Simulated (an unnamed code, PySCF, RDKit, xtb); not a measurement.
# Which structure has the formula CH4AlFOSn?, part 3 of 3

Task: start from the formula CH4AlFOSn, draw up candidate structures, narrow them down in stages, and characterise the one that lies lowest at 298.15 K.

xtb, the unnamed code and PySCF; isolated molecules. The steps go on from the part before.

### 11 c210b at MP2/def2-TZVPP

The input, input.yaml:

```yaml
crystal:
  periodic: [false, false, false]
  atoms:
    - {symbol: C, position_ang: [-0.213884, -1.202682, 0.443834]}
    - {symbol: Al, position_ang: [-0.973599, -0.546233, -1.211468]}
    - {symbol: F, position_ang: [-1.086454, 1.106034, -1.431206]}
    - {symbol: O, position_ang: [-1.550767, -1.529481, -2.458497]}
    - {symbol: Sn, position_ang: [-2.321714, -2.391703, -4.076652]}
    - {symbol: H, position_ang: [-0.195685, -2.302186, 0.498380]}
    - {symbol: H, position_ang: [-0.781644, -0.828911, 1.312792]}
    - {symbol: H, position_ang: [0.820549, -0.840673, 0.570784]}
    - {symbol: H, position_ang: [-0.741594, -2.494602, -4.935157]}
basis:
  gaussian: {orbitals: def2-TZVPP}
correlation: {method: mp2, frozen_orbitals: {Al: 5, F: 1, C: 1, Sn: 4, O: 1, H: 0}}
```

On the command line:

```bash
$ dft run input.yaml --threads 2 --pin off --max-ram 4350MiB --events-out events.jsonl --progress --plain --runs-dir runs
```

Standard output (excerpt; [...] marks lines left out):

```text
Warning: RAYON_NUM_THREADS=2 ignored (pool sized by the plan → 2); use --threads N
Functional definition: HF
  name "HF"
[...]
1627 factors; integrals over basis functions are off by at most 1.4e-3 eV
[...]
mean field -18232.50401138 eV, -670.0321639830 hartree, gradient 2.4e-6 eV, S^2 0.000000; 0 other end points of the search recorded, 0 dependent functions left out
12 core orbitals not correlated: weight in the atoms' cores, before any rotation towards them, 1.000 or more for the frozen orbitals, at most 0.000 for the correlated occupied ones
reference -18232.50401138 eV, -670.0321639830 hartree; 19, 19 occupied and 210, 210 virtual orbitals, 1627 factors
second order -28.52717591 eV of doubles, -0.00000000 eV of singles
Total energy: -18261.03118729 eV, -671.0805183614 hartree
```

It took 4.5 s on 2 threads of Intel Xeon 6975P-C (Granite Rapids), shared host.

### 12 c193a at CCSD(T)/def2-SVP

The input, input.yaml:

```yaml
basis:
  gaussian: {orbitals: def2-SVP}
crystal:
  periodic: [false, false, false]
  atoms:
    - symbol: C
      position_ang: [-1.528131, -0.521606, -1.805364]
    - symbol: Al
      position_ang: [-2.196416, -0.248966, 2.531001]
    - symbol: F
      position_ang: [-1.211082, -1.310730, 3.356706]
    - symbol: O
      position_ang: [-1.651894, 0.420527, 1.087107]
    - symbol: Sn
      position_ang: [-0.739300, 1.111408, -0.552085]
    - symbol: H
      position_ang: [-2.628337, -0.536251, -1.717274]
    - symbol: H
      position_ang: [-1.251897, -0.442884, -2.868347]
    - symbol: H
      position_ang: [-1.155869, -1.482555, -1.408762]
    - symbol: H
      position_ang: [-3.599523, 0.076149, 3.159044]
correlation: {method: ccsd_t, frozen_orbitals: {Al: 5, F: 1, C: 1, Sn: 4, O: 1, H: 0}}
```

On the command line:

```bash
$ dft run input.yaml --threads 2 --pin off --max-ram 4350MiB --events-out events.jsonl --progress --plain --runs-dir runs
```

Standard output (excerpt; [...] marks lines left out):

```text
Warning: RAYON_NUM_THREADS=2 ignored (pool sized by the plan → 2); use --threads N
Functional definition: HF
  name "HF"
[...]
1109 factors; integrals over basis functions are off by at most 1.3e-3 eV
[...]
mean field -18222.42120852 eV, -669.6616278126 hartree, gradient 1.5e-6 eV, S^2 0.000000; 0 other end points of the search recorded, 0 dependent functions left out
12 core orbitals not correlated: weight in the atoms' cores, before any rotation towards them, 1.000 or more for the frozen orbitals, at most 0.000 for the correlated occupied ones
reference -18222.42120852 eV, -669.6616278126 hartree; 19, 19 occupied and 75, 75 virtual orbitals, 1109 factors
second order -18.24246893 eV of doubles, -0.00000000 eV of singles
cycle   1  -18.52781517 eV  change   -2.9e-1 eV  update   1.3e-1
[...]
cycle  11  -19.21310882 eV  change    2.5e-5 eV  update   1.2e-5
perturbative correction -0.46708239 eV, -0.0171649612 hartree
Total energy: -18242.10139974 eV, -670.3848614999 hartree
```

Run time: 8.1 s. Hardware: 2 threads of Intel Xeon 6975P-C (Granite Rapids), shared host.

For c562 the log finds that unrestricted Hartree-Fock orbitals lie lower, a sign to watch the closed-shell reference there.

### 13 Putting it together

Energies in kcal/mol from c210b; G adds the thermal terms to the CCSD(T)/def2-SVP + MP2/def2-TZVPP - MP2/def2-SVP energy. The columns left of the relaxed level are at the tight-binding geometries.

| label | SMILES | spin | GFN2-xTB | HF/STO-3G | r2SCAN-D4/def2-SVP | r2SCAN-D4/def2-SVP, relaxed | HF/def2-SVP | MP2/def2-SVP | CCSD(T)/def2-SVP + MP2/def2-TZVPP - MP2/def2-SVP | G | share at equilibrium | T1 |
| --- | --- | --- | --- | --- | --- | --- | --- | --- | --- | --- | --- | --- |
| c210b | [CH3][Al]([F])[O][SnH] ‡ | singlet | 0.0 | 0.0 | 0.0 | 0.0 | 0.0 | 0.0 | 0.0 | 0.0 | 93.3 % | 0.015 |
| c193a | [CH3][Sn][O][AlH][F] ‡ | singlet | -7.1 | -1.2 | 5.8 | 4.2 | 4.4 | 2.6 | 1.3 | 1.6 | 6.7 % | 0.015 |
| c562 | [CH3][Sn][Al]([OH])[F] ‡ | singlet | 17.5 | 28.8 | 19.5 | 18.1 | 19.1 | 19.7 | 14.5 | 17.3 | < 0.1 % | 0.013 |

‡ marks the bonded skeleton alone, with all bonds drawn single: no Lewis structure was assigned that passes a check against the bond lengths.

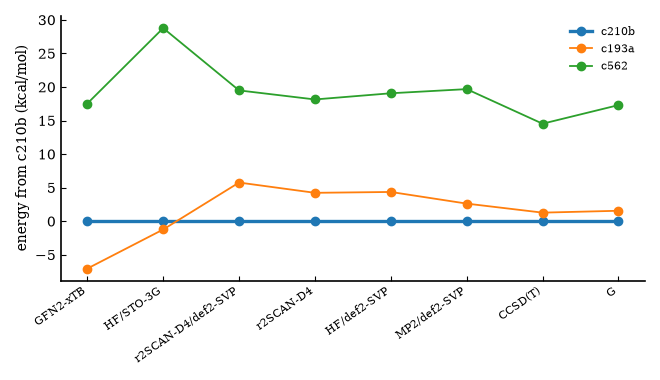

The finalists at each level, measured from c210b.

Lowest found: c210b, `[CH3][Al]([F])[O][SnH]` ‡, a singlet of point group C1. Bond lengths: C1–Al2 1.936 Å, Al2–F3 1.671 Å, Al2–O4 1.690 Å, O4–Sn5 1.989 Å, C1–H6 1.101 Å, C1–H7 1.103 Å, C1–H8 1.103 Å, Sn5–H9 1.801 Å. Some angles: C1–Al2–F3 118.3°, C1–Al2–O4 124.6°, F3–Al2–O4 117.1°, Al2–O4–Sn5 170.1°, Al2–C1–H6 112.8°, Al2–C1–H7 110.9°, Al2–C1–H8 110.8°, O4–Sn5–H9 94.2°, H6–C1–H7 107.9°, H6–C1–H8 107.8°.

```xyz
9

C    -0.2139   -1.2027    0.4438
Al   -0.9736   -0.5462   -1.2115
F    -1.0865    1.1060   -1.4312
O    -1.5508   -1.5295   -2.4585
Sn   -2.3217   -2.3917   -4.0767
H    -0.1957   -2.3022    0.4984
H    -0.7816   -0.8289    1.3128
H     0.8205   -0.8407    0.5708
H    -0.7416   -2.4946   -4.9352
```

‡ marks the bonded skeleton alone, with all bonds drawn single: no Lewis structure was assigned that passes a check against the bond lengths.

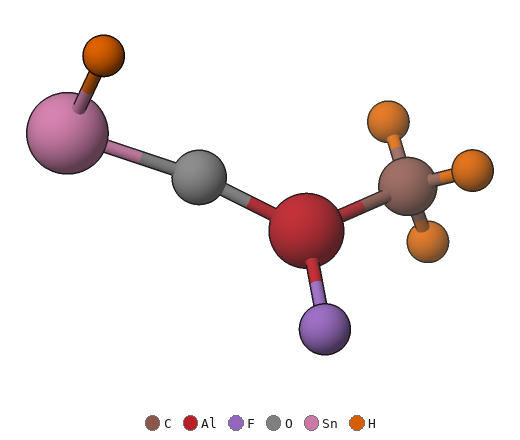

The lowest structure found, seen from a chosen angle (carbon brown, aluminium red, fluorine purple, oxygen grey, tin pink, hydrogen orange).

### 14 Density, orbitals and dipole (PBE0/def2-TZVPD)

The input, input.yaml:

```yaml
crystal:
  periodic: [false, false, false]
  atoms:
    - {symbol: C, position_ang: [-0.213884, -1.202682, 0.443834]}
    - {symbol: Al, position_ang: [-0.973599, -0.546233, -1.211468]}
    - {symbol: F, position_ang: [-1.086454, 1.106034, -1.431206]}
    - {symbol: O, position_ang: [-1.550767, -1.529481, -2.458497]}
    - {symbol: Sn, position_ang: [-2.321714, -2.391703, -4.076652]}
    - {symbol: H, position_ang: [-0.195685, -2.302186, 0.498380]}
    - {symbol: H, position_ang: [-0.781644, -0.828911, 1.312792]}
    - {symbol: H, position_ang: [0.820549, -0.840673, 0.570784]}
    - {symbol: H, position_ang: [-0.741594, -2.494602, -4.935157]}
basis:
  gaussian: {orbitals: def2-TZVPD}
hamiltonian: {xc: {name: PBE0}}
output: {forces: true, orbitals: {seedname: orbitals}}
```

On the command line:

```bash
$ dft run input.yaml --threads 2 --pin off --max-ram 4350MiB --events-out events.jsonl --progress --plain --runs-dir runs
```

Standard output (excerpt; [...] marks lines left out):

```text
Warning: RAYON_NUM_THREADS=2 ignored (pool sized by the plan → 2); use --threads N
Functional definition: PBE0
  name "PBE0"
[...]
1541 factors; their error is unknown
[...]
mean field -18292.36455660 eV, -672.2319984448 hartree, gradient 2.0e-5 eV, S^2 0.000000; 0 other end points of the search recorded, 0 dependent functions left out
[...]
reference -18292.36460345 eV, -672.2320001668 hartree; 31, 31 occupied and 221, 221 virtual orbitals, 1541 factors
[...]
Atom 4 at    -2.321714    -2.391703    -4.076652 Å, force     0.292883     0.221653     0.349892 eV/Å
Atom 5 at    -0.195685    -2.302186     0.498380 Å, force    -0.021179     0.309028    -0.049197 eV/Å
Atom 6 at    -0.781644    -0.828911     1.312792 Å, force     0.142291    -0.094432    -0.241235 eV/Å
Atom 7 at     0.820549    -0.840673     0.570784 Å, force    -0.276539    -0.091048    -0.046059 eV/Å
Atom 8 at    -0.741594    -2.494602    -4.935157 Å, force    -0.099714     0.008533     0.058769 eV/Å
Dipole moment:    -0.149169    -0.456760    -0.042591 e Å
```

It took 6 s on 2 threads of Intel Xeon 6975P-C (Granite Rapids), shared host; peak memory 0.81 GiB.

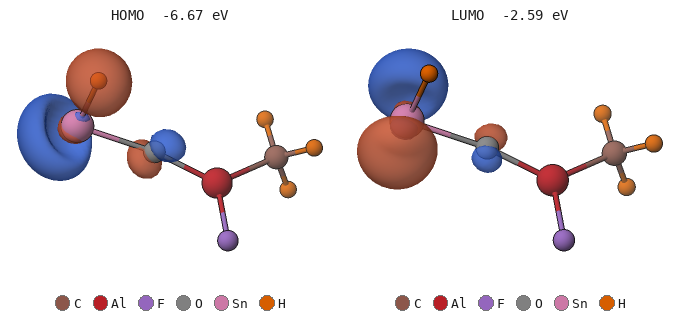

Frontier orbitals of this run, surfaces at ±0.2 Å^-3/2.

### 15 Frequencies after a tight-binding relaxation (GFN2-xTB)

The input, start.xyz:

```xyz
9
c210b
C     -0.213884    -1.202682     0.443834
Al    -0.973599    -0.546233    -1.211468
F     -1.086454     1.106034    -1.431206
O     -1.550767    -1.529481    -2.458497
Sn    -2.321714    -2.391703    -4.076652
H     -0.195685    -2.302186     0.498380
H     -0.781644    -0.828911     1.312792
H      0.820549    -0.840673     0.570784
H     -0.741594    -2.494602    -4.935157
```

On the command line:

```bash
$ xtb start.xyz --gfn 2 --ohess tight
```

Standard output (excerpt; [...] marks lines left out):

```text
[...]
         ::                     SUMMARY                     ::
         :::::::::::::::::::::::::::::::::::::::::::::::::::::
         :: total energy             -16.328837535651 Eh    ::
         :: gradient norm              0.000140519969 Eh/a0 ::
         :: HOMO-LUMO gap              3.170806194434 eV    ::
         ::.................................................::
         :: SCC energy               -16.417715499501 Eh    ::
         :: -> isotropic ES            0.067605574385 Eh    ::
         :: -> anisotropic ES          0.008914993385 Eh    ::
         :: -> anisotropic XC         -0.002977715425 Eh    ::
         :: -> dispersion             -0.005024076882 Eh    ::
         :: repulsion energy           0.088877963850 Eh    ::
         :: add. restraining           0.000000000000 Eh    ::
         :: total charge               0.000000000000 e     ::
         :::::::::::::::::::::::::::::::::::::::::::::::::::::
[...]
          | TOTAL ENERGY              -16.328837535652 Eh   |
          | TOTAL ENTHALPY            -16.274775694629 Eh   |
          | TOTAL FREE ENERGY         -16.321281931780 Eh   |
          | GRADIENT NORM               0.000140547039 Eh/α |
[...]
```

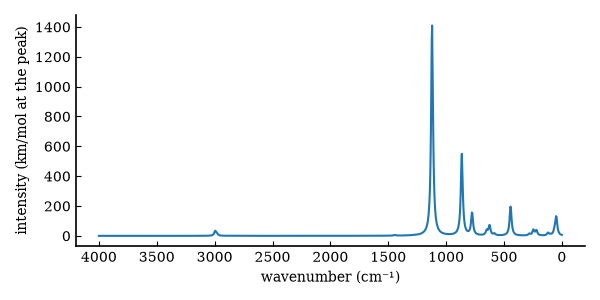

Harmonic infrared spectrum, unscaled, lines broadened by 10 cm⁻¹.

### 16 Electronic excitations (TD-CAM-B3LYP/def2-SVPD)

An in-house driver calls PySCF's response routines at TD-CAM-B3LYP/def2-SVPD; it has no typed input.

Standard output:

```text
coarse grid: 39928 points
cycle   1  E = -665.5650924209  dE = -1.672e+01  |g| = 3.616e+00  |ddm| = 5.954e+01
cycle   2  E = -541.3223057205  dE =  1.242e+02  |g| = 1.281e+01  |ddm| = 9.960e+01
cycle   3  E = -667.3078280900  dE = -1.260e+02  |g| = 3.697e+00  |ddm| = 9.401e+01
cycle   4  E = -671.9850311136  dE = -4.677e+00  |g| = 8.826e-01  |ddm| = 1.002e+01
cycle   5  E = -671.9588636839  dE =  2.617e-02  |g| = 9.770e-01  |ddm| = 3.030e+00
cycle   6  E = -672.1443939098  dE = -1.855e-01  |g| = 1.358e-01  |ddm| = 1.066e+00
cycle   7  E = -672.1495324486  dE = -5.139e-03  |g| = 4.049e-02  |ddm| = 2.355e-01
cycle   8  E = -672.1499364425  dE = -4.040e-04  |g| = 1.876e-02  |ddm| = 7.846e-02
cycle   9  E = -672.1499965356  dE = -6.009e-05  |g| = 5.868e-03  |ddm| = 3.284e-02
cycle  10  E = -672.1500049596  dE = -8.424e-06  |g| = 1.355e-03  |ddm| = 1.280e-02
final grid: 81448 points
cycle  11  E = -672.1500371694  dE = -3.429e-07  |g| = 1.237e-03  |ddm| = 4.827e-03
cycle  12  E = -672.1500370788  dE =  9.056e-08  |g| = 1.507e-03  |ddm| = 3.323e-03
cycle  13  E = -672.1500375002  dE = -4.214e-07  |g| = 2.374e-04  |ddm| = 1.392e-03
cycle  14  E = -672.1500375115  dE = -1.130e-08  |g| = 5.209e-05  |ddm| = 3.113e-04
cycle  15  E = -672.1500375124  dE = -8.990e-10  |g| = 2.671e-05  |ddm| = 1.379e-04
converged SCF energy = -672.1500375124

Static polarisability (au): isotropic 81.766, principal 69.237 77.706 98.354

Singlet excitations
state   eV       nm        f      main configurations
  1   2.7916    444.1   0.01470   H->L 0.99
  2   4.9626    249.8   0.04611   H->L+1 0.78, H->L+2 0.13
  3   5.4148    229.0   0.02167   H-3->L 0.63, H-1->L 0.26, H-2->L 0.08
  4   5.6664    218.8   0.07759   H-2->L 0.46, H-1->L 0.40
  5   5.9788    207.4   0.13174   H->L+2 0.81, H->L+1 0.09
  6   6.1514    201.6   0.03636   H-2->L 0.36, H-4->L 0.28, H-3->L 0.20
  7   6.7807    182.8   0.12405   H->L+3 0.71, H->L+4 0.13
  8   6.8584    180.8   0.08092   H->L+4 0.74

Triplet excitations (Tamm-Dancoff, eV): 1.9341 4.2863 4.7997
```

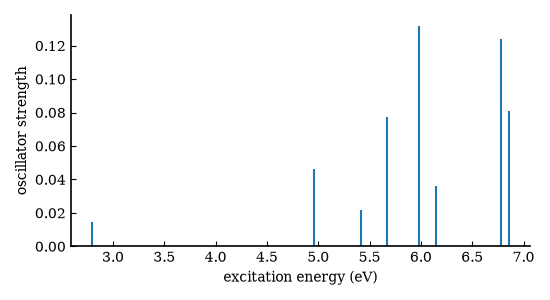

Vertical excitations as sticks.

The roots found:

| excited state | energy (eV) | strength |
| --- | --- | --- |
| 1 | 2.792 | 0.0147 |
| 2 | 4.963 | 0.0461 |
| 3 | 5.415 | 0.0217 |
| 4 | 5.666 | 0.0776 |
| 5 | 5.979 | 0.1317 |
| 6 | 6.151 | 0.0364 |
| 7 | 6.781 | 0.1240 |
| 8 | 6.858 | 0.0809 |

### 17 The cation at the same geometry (PBE0/def2-TZVPD)

input.yaml, as its differences from that of step 14:

```diff
@@ -13,4 +13,9 @@
 basis:
-  gaussian: {orbitals: def2-TZVPD}
-hamiltonian: {xc: {name: PBE0}}
-output: {forces: true, orbitals: {seedname: orbitals}}
+  gaussian:
+    orbitals: def2-TZVPD
+total_charge: 1
+magnetization:
+  spin_polarized: true
+  initial_magnetization: 1
+hamiltonian:
+  xc: pbe0
```

On the command line:

```bash
$ dft run input.yaml --threads 2 --pin off --max-ram 4350MiB --events-out events.jsonl --progress --plain --runs-dir runs
```

Standard output (excerpt; [...] marks lines left out):

```text
Warning: RAYON_NUM_THREADS=2 ignored (pool sized by the plan → 2); use --threads N
Functional definition: PBE0
  name "PBE0"
[...]
1541 factors; their error is unknown
[...]
mean field -18283.62427254 eV, -671.9107989303 hartree, gradient 3.8e-5 eV, S^2 0.762566; 3 other end points of the search recorded, 0 dependent functions left out
reference -18283.62431988 eV, -671.9108006698 hartree; 31, 30 occupied and 221, 222 virtual orbitals, 1541 factors
Total energy: -18283.62431988 eV, -671.9108006698 hartree
```

Wall time 12 s (2 threads of Intel Xeon 6975P-C (Granite Rapids), shared host); peak memory 1 GiB.

Difference from the parent: 8.74 eV.

### 18 The anion at the same geometry (PBE0/def2-TZVPD)

input.yaml, as its differences from that of step 17:

```diff
@@ -15,3 +15,3 @@
     orbitals: def2-TZVPD
-total_charge: 1
+total_charge: -1
 magnetization:
@@ -21 +21,3 @@
   xc: pbe0
+scf:
+  lower_state_search: "off"
```

On the command line:

```bash
$ dft run input.yaml --threads 2 --pin off --max-ram 4350MiB --events-out events.jsonl --progress --plain --runs-dir runs
```

Standard output (excerpt; [...] marks lines left out):

```text
Warning: RAYON_NUM_THREADS=2 ignored (pool sized by the plan → 2); use --threads N
Functional definition: PBE0
  name "PBE0"
[...]
1541 factors; their error is unknown
[...]
mean field -18293.26618898 eV, -672.2651328239 hartree, gradient 9.9e-6 eV, S^2 0.755075; 0 other end points of the search recorded, 0 dependent functions left out
reference -18293.26623839 eV, -672.2651346396 hartree; 32, 31 occupied and 220, 221 virtual orbitals, 1541 factors
Total energy: -18293.26623839 eV, -672.2651346396 hartree
Checks for a lower state left out: stability, starts, cluster_reference, orbital_swaps, neighbouring_geometries, increment
```

Wall time 6 s (2 threads of Intel Xeon 6975P-C (Granite Rapids), shared host); peak memory 0.89 GiB.

Parent less the species with the added electron: 0.90 eV.

### 19 The triplet at the same geometry (PBE0/def2-TZVPD)

The input, input.yaml:

```yaml
crystal:
  periodic: [false, false, false]
  atoms:
    - symbol: C
      position_ang: [-0.213884, -1.202682, 0.443834]
    - symbol: Al
      position_ang: [-0.973599, -0.546233, -1.211468]
    - symbol: F
      position_ang: [-1.086454, 1.106034, -1.431206]
    - symbol: O
      position_ang: [-1.550767, -1.529481, -2.458497]
    - symbol: Sn
      position_ang: [-2.321714, -2.391703, -4.076652]
    - symbol: H
      position_ang: [-0.195685, -2.302186, 0.498380]
    - symbol: H
      position_ang: [-0.781644, -0.828911, 1.312792]
    - symbol: H
      position_ang: [0.820549, -0.840673, 0.570784]
    - symbol: H
      position_ang: [-0.741594, -2.494602, -4.935157]
basis:
  gaussian: {orbitals: def2-TZVPD}
magnetization: {spin_polarized: true, initial_magnetization: 2}
hamiltonian: {xc: pbe0}
```

On the command line:

```bash
$ dft run input.yaml --threads 2 --pin off --max-ram 4350MiB --events-out events.jsonl --progress --plain --runs-dir runs
```

Standard output (excerpt; [...] marks lines left out):

```text
Warning: RAYON_NUM_THREADS=2 ignored (pool sized by the plan → 2); use --threads N
Functional definition: PBE0
  name "PBE0"
[...]
1541 factors; their error is unknown
[...]
mean field -18290.36972669 eV, -672.1586897979 hartree, gradient 6.5e-5 eV, S^2 2.008256; 0 other end points of the search recorded, 0 dependent functions left out
reference -18290.36977546 eV, -672.1586915903 hartree; 32, 30 occupied and 220, 222 virtual orbitals, 1541 factors
Total energy: -18290.36977546 eV, -672.1586915903 hartree
```

Wall time 8.7 s (2 threads of Intel Xeon 6975P-C (Granite Rapids), shared host); peak memory 0.98 GiB.

It lies 1.99 eV above the singlet.

### 20 Results

What follows sums up all 3 parts.

| quantity | value |
| --- | --- |
| lowest structure found | [CH3][Al]([F])[O][SnH] ‡, singlet, C1 |
| next finalist | [CH3][Sn][O][AlH][F] ‡, singlet, 1.6 kcal/mol higher in G |
| share at equilibrium, among the finalists | 93.3 % |
| funnel | 112 starts, 105 minima at GFN2-xTB, 7 screening runs, 5 rescued, 4 relaxed, 3 ranked |
| harmonic wavenumbers, lowest and highest (r2SCAN-D4/def2-SVP) | 35 and 3148 cm⁻¹ |
| rotational constants, same geometry | 0.1923, 0.023, 0.02078 cm⁻¹ |
| dipole moment (PBE0/def2-TZVPD) | 2.32 D |
| HOMO energy (PBE0/def2-TZVPD) | -6.67 eV |
| LUMO energy (PBE0/def2-TZVPD) | -2.59 eV |
| HOMO–LUMO gap (PBE0/def2-TZVPD) | 4.08 eV |
| lowest excitation (TD-CAM-B3LYP/def2-SVPD) | 2.79 eV (f = 0.015) |
| strongest of the states computed, same level | 5.98 eV (f = 0.132) |
| lowest triplet excitation, same level, Tamm-Dancoff | 1.93 eV |
| vertical ionisation energy | 8.74 eV |
| vertical electron affinity | 0.90 eV |
| vertical triplet less singlet | +1.99 eV |

In words: The lowest structure found is `[CH3][Al]([F])[O][SnH]` ‡. The margin, 1.6 kcal/mol, is modest. r2SCAN-D4/def2-SVP, r2SCAN-D4/def2-SVP, relaxed, HF/def2-SVP and MP2/def2-SVP already put its bonding pattern lowest among the structures in one piece; GFN2-xTB and HF/STO-3G favour the singlet [CH3][Sn][O][AlH][F] ‡. Spin-orbit coupling, which matters for elements this heavy, is left out. Lowest found is not proven lowest: the search is finite, and each finalist counts with one conformer. Patterns outside the rules of the enumeration were met only by chance. The lowest isomer need not be the one that is made and kept in a bottle, which depends on barriers.

‡ marks the bonded skeleton alone, with all bonds drawn single: no Lewis structure was assigned that passes a check against the bond lengths.
